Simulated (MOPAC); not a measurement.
CH$_{5}$FOSi$_{2}$: frequency calculation

The run: frequency calculation of CH$_{5}$FOSi$_{2}$. Method and program: PM6, closed shell, COSMO solvent methanol (MOPAC 23.2.5).

The atoms were displaced at random from an optimised geometry.

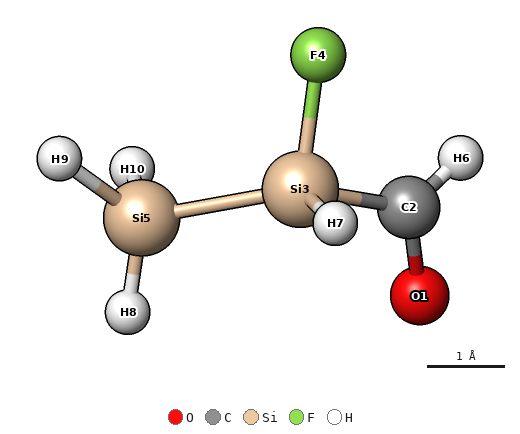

Fig. 1: The input geometry (ball-and-stick view, seen at a tilt; atoms are numbered from 1 in the order of the input). Bond lengths as drawn: C–H 1.04 Å, C–O 1.39 Å, C–Si 1.75 Å, F–Si 1.79 Å, H–Si 1.29 to 1.61 Å and Si–Si 2.25 Å.

The input (run.mop):
```
PM6 CHARGE=0 FORCE THERMO ITRY=87 EPS=32.6 AUX(PRECISION=6) THREADS=1
CH5FOSi2, PM6
O=C[SiH](F)[SiH3]
O     0.000000  0    0.000000  0    0.000000  0   0   0   0
C     1.390202  1    0.000000  0    0.000000  0   1   0   0
Si    1.752892  1  120.754810  1    0.000000  0   2   1   0
F     1.792255  1   96.493870  1 -164.661370  1   3   2   1
Si    2.248980  1  121.761620  1  -46.767500  1   3   2   1
H     1.036223  1  102.610210  1 -162.362460  1   2   1   3
H     1.530337  1  103.918860  1 -106.852000  1   3   2   6
H     1.287112  1  112.162380  1  -74.090010  1   5   3   7
H     1.606795  1  120.487860  1 -132.123300  1   5   8   3
H     1.523066  1   99.641250  1 -113.315750  1   5   8   9
```

Run as:
```bash
mopac run.mop
```

Log:
```
MOPAC v23.2.5
PM6 CALCULATION RESULTS

 *  PM6        - The PM6 Hamiltonian to be used
 *
 *
 *
 *                 CHARGE ON SYSTEM = 0
 *
 *
 *
 *  EPS=32.6   - USE COSMO IMPLICIT SOLVATION MODEL
 *  FORCE      - FORCE CALCULATION SPECIFIED
 *  THREADS=1  - MULTI-THREADING NOT USED
 *  ITRY=      - DO A MAXIMUM OF    87 ITERATIONS FOR SCF
 *  AUX        - OUTPUT AUXILIARY INFORMATION
 *  THERMO     - THERMODYNAMIC QUANTITIES TO BE CALCULATED
PM6 CHARGE=0 FORCE THERMO ITRY=87 EPS=32.6 AUX(PRECISION=6) THREADS=1
 CH5FOSi2, PM6
 O=C[SiH](F)[SiH3]
  ATOM    CHEMICAL      BOND LENGTH      BOND ANGLE     TWIST ANGLE
 NUMBER    SYMBOL       (ANGSTROMS)      (DEGREES)       (DEGREES)
   (I)                     NA:I           NB:NA:I       NC:NB:NA:I       NA    NB    NC
     1       O          0.00000000       0.0000000       0.0000000        0     0     0
     2       C          1.39020200  *    0.0000000       0.0000000        1     0     0
     3      Si          1.75289200  *  120.7548100  *    0.0000000        2     1     0
     4       F          1.79225500  *   96.4938700  * -164.6613700  *     3     2     1
     5      Si          2.24898000  *  121.7616200  *  -46.7675000  *     3     2     1
     6       H          1.03622300  *  102.6102100  * -162.3624600  *     2     1     3
     7       H          1.53033700  *  103.9188600  * -106.8520000  *     3     2     6
     8       H          1.28711200  *  112.1623800  *  -74.0900100  *     5     3     7
     9       H          1.60679500  *  120.4878600  * -132.1233000  *     5     8     3
    10       H          1.52306600  *   99.6412500  * -113.3157500  *     5     8     9

          CARTESIAN COORDINATES

    NO.       ATOM           X           Y           Z

     1         O          0.0000      0.0000      0.0000
     2         C          1.3902      0.0000      0.0000
     3        Si          2.2866      1.5064      0.0000
     4         F          3.8660      0.8024     -0.4711
     5        Si          1.7664      3.1935     -1.3932
     6         H          1.6164     -0.9637     -0.3064
     7         H          2.6343      1.7278      1.4738
     8         H          0.5872      3.6597     -1.1721
     9         H          3.0195      4.1868     -1.5502
    10         H          1.5562      2.6191     -2.7880

           Empirical Formula: C H5 O Si2 F  =    10 atoms

      MOLECULAR POINT GROUP   :   C1

      RHF CALCULATION, NO. OF DOUBLY OCCUPIED LEVELS = 15

          HEAT OF FORMATION =     -55.600026 KCALS/MOLE

          CARTESIAN COORDINATE DERIVATIVES

   NUMBER  ATOM         X            Y            Z

     1       O   -148.015922   -10.356430    -9.844590
     2       C    242.198208    49.398637    15.168353
     3      Si   -125.134845   -70.602324    -0.879765
     4       F     52.303743   -28.239108    -9.906515
     5      Si    -97.375829    39.898546    29.064311
     6       H    -30.573994    44.258677     3.623873
     7       H     10.024718    -3.517370    14.158598
     8       H     72.307755   -40.663973   -24.999888
     9       H     30.573319    18.868924   -10.111925
    10       H     -6.307153     0.954422    -6.272453

 DIPOLE           X         Y         Z       TOTAL
 POINT-CHG.     1.226     4.535     0.096     4.699
 HYBRID        -0.139    -1.039    -0.034     1.049
 SUM            1.087     3.496     0.062     3.662

          GRADIENT NORM = 363.09418

 THE GEOMETRY IS NOT AT A STATIONARY POINT ON THE POTENTIAL ENERGY SURFACE

 EITHER ADD 'LET' OR OPTIMIZE THE GEOMETRY SO THAT THE GEOMETRY IS AT A STATIONARY POINT.
 (FOR A TRANSITION STATE, USE 'TS', FOR A GROUND STATE DO A NORMAL GEOMETRY OPTIMIZATION)

          Gradient in FORCE is too large, geometry is not at a stationary point on the P.E.S.

 *                                                                                     *
 *     Error and normal termination messages reported in this calculation              *
 *                                                                                     *
 * Gradient in FORCE is too large, geometry is not at a stationary point on the P.E.S. *
 * JOB ENDED NORMALLY                                                                  *
 *                                                                                     *

 TOTAL JOB TIME:             0.02 SECONDS

 == MOPAC DONE ==
```

What the run reported:

- outcome: refused by the program
- heat of formation: −55.60 kcal/mol
- basis functions: 35
- hardware: 1 thread of Intel Xeon Gold (Sapphire Rapids), 64 GiB of memory available, shared host

Diagnosis:

Some settings of this run were drawn to be unusual or wrong. The program refused the input: “Gradient in FORCE is too large, geometry is not at a stationary point on the P.E.S.”
